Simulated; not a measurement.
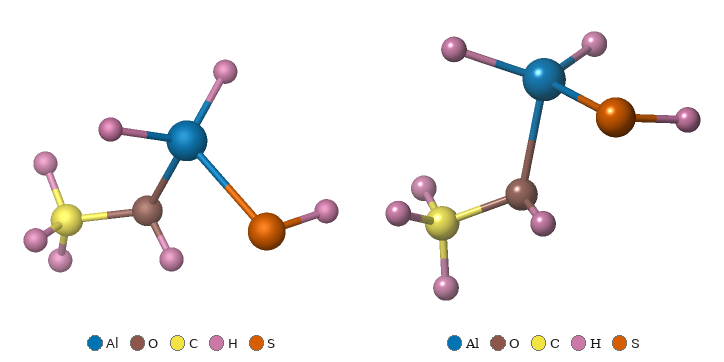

Two views of one molecule.

Count the atoms of each element.

Answer. CH₇AlOS, 11 atoms: 1 carbon, 7 hydrogen, 1 aluminium, 1 oxygen and 1 sulfur.

What is the point group of this geometry?

Answer. C1.

How many bonds of each kind are drawn?

Answer. 3 C–H, 2 Al–H, 1 Al–O, 1 C–O, 1 O–H, 1 Al–S, 1 S–H. Sticks follow a distance rule.

More results for the same structure follow; atom numbers are the same in all pictures, views and colours differ. Computed geometry: PBE0-D4/def2-TZVP optimisation.

## Geometry

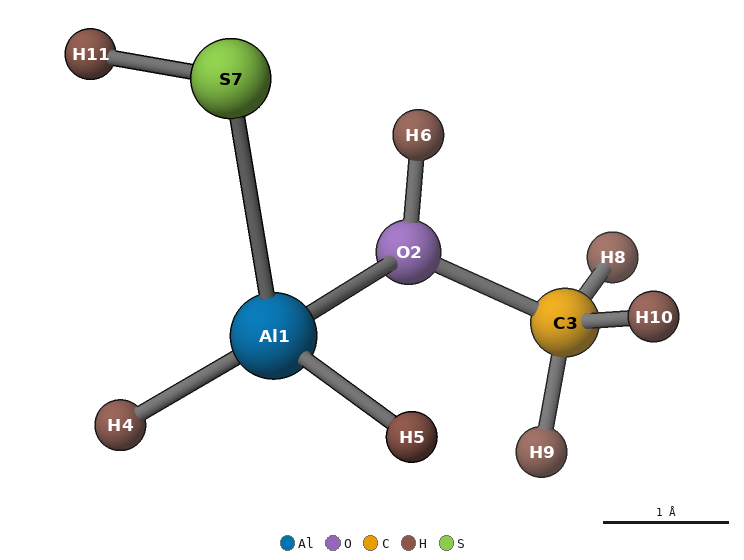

The atoms are numbered.

How are the neighbours of atom 2 arranged?

Answer. O2 has 3 neighbours (Al1 at 1.98, C3 at 1.43, H6 at 0.97 Å); the arrangement is trigonal pyramidal.

What is the geometry at C3?

Answer. C3 has 4 neighbours (O2 at 1.43, H8 at 1.09, H9 at 1.09, H10 at 1.09 Å); the arrangement is tetrahedral.

What is the geometry at S7?

Answer. S7 has 2 neighbours (Al1 at 2.25, H11 at 1.34 Å); the arrangement is bent.

What is the dihedral angle S7–Al1–O2–C3?

Answer. 133° in size, that is anticlinal.

## Dipole moment

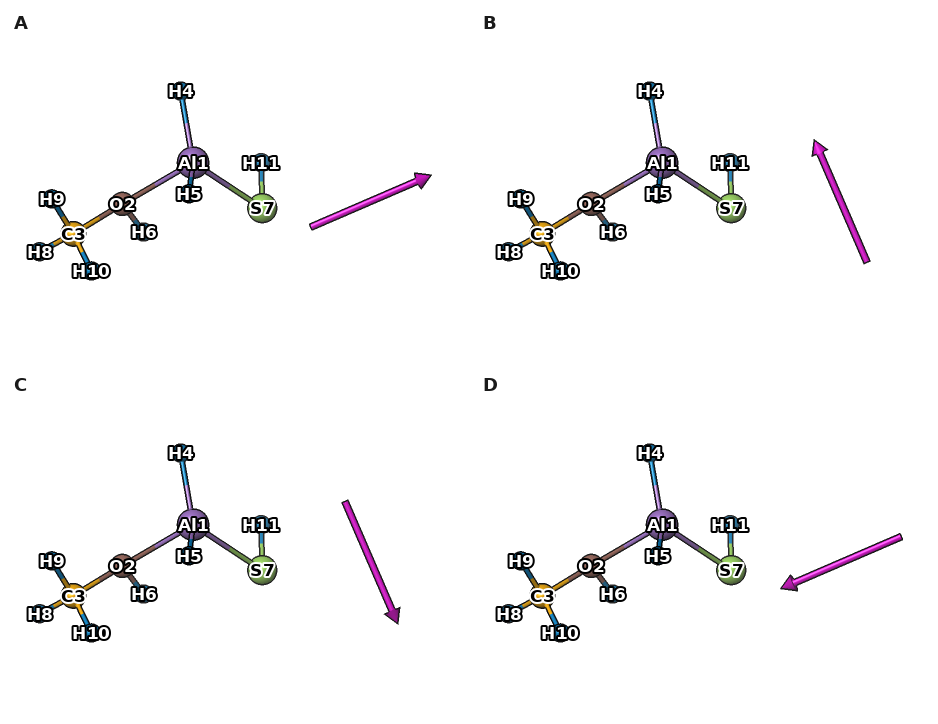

The same molecule four times, each with an arrow. Properties computed with RKS PBE0-D4/def2-TZVP.

Which arrow points along the dipole moment, from the negative to the positive end?

Answer. D. The dipole moment is 4.70 D; it points from the side of H11 to the side of H8 (the outermost atoms at the two ends).

## Vibrations

Harmonic vibrations computed with RKS PBE0-D4/def2-TZVP at a stationary point of the same level.

How many vibrational modes are there, and where do they lie?

Answer. 27 modes: 56, 110, 134, 207, 265, 390, 408, 445, 512, 617, 657, 697, 762, 1049, 1101, 1182, 1349, 1475, 1491, 1497, 1894, 1917, 2714, 3069, 3156, 3182, 3695 cm⁻¹.

## Charges

The questions are on Mulliken charges. Properties computed with RKS PBE0-D4/def2-TZVP.

Which atom carries the highest charge (most positive or least negative)?

Answer. H6 (0.34 e).

And the lowest?

Answer. S7 (−0.45 e).

Give the Mulliken charges atom by atom.

| atom | value (e) |
| --- | --- |
| Al1 | 0.29 |
| O2 | −0.29 |
| C3 | −0.23 |
| H4 | −0.14 |
| H5 | −0.15 |
| H6 | 0.34 |
| S7 | −0.45 |
| H8 | 0.15 |
| H9 | 0.16 |
| H10 | 0.16 |
| H11 | 0.17 |

Mulliken values depend strongly on the basis set and can even reverse the polarity of a bond.

Wall times with 11 atoms in the input: PBE0-D4/def2-TZVP, 19 s; PBE0-D4/def2-TZVP vibrational analysis, 69 s. They ran on 4 threads (processor not recorded). Each time covers all that its run computed. The program was a development build.
